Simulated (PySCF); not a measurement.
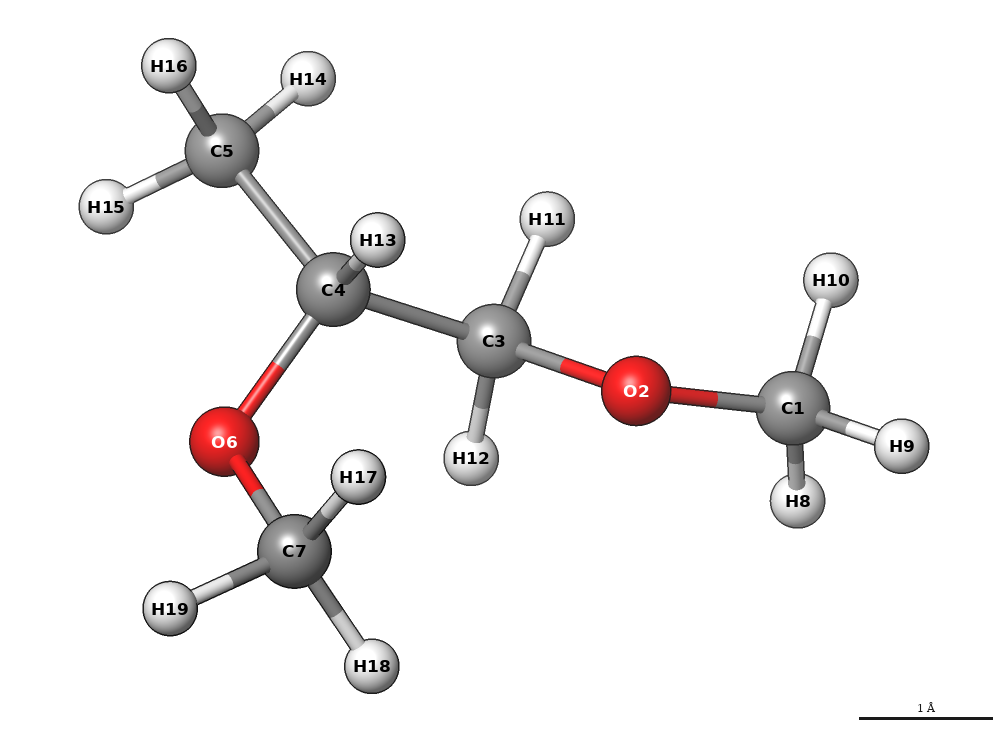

Geometry: a frame of a GFN2-xTB molecular-dynamics simulation, not a minimum.

What are the angles C1–O2–C3, O2–C1–H8, O2–C3–H11, C3–C4–H13, C4–C3–H11, C4–C3–H12, C4–C5–H14, C4–C5–H15, C4–C5–H16, C5–C4–H13, O6–C4–H13, O6–C7–H19?

```
    angle  degrees
 C1–O2–C3    111.8
 O2–C1–H8    117.7
O2–C3–H11    104.3
C3–C4–H13    107.7
C4–C3–H11    109.4
C4–C3–H12    113.6
C4–C5–H14    106.9
C4–C5–H15    112.3
C4–C5–H16    104.4
C5–C4–H13    110.7
O6–C4–H13    109.6
O6–C7–H19    104.6
```

Timing: the PBE0/pcSseg-1 NMR shielding run behind this (19 atoms in its input) took 92 s on one thread (processor not recorded).
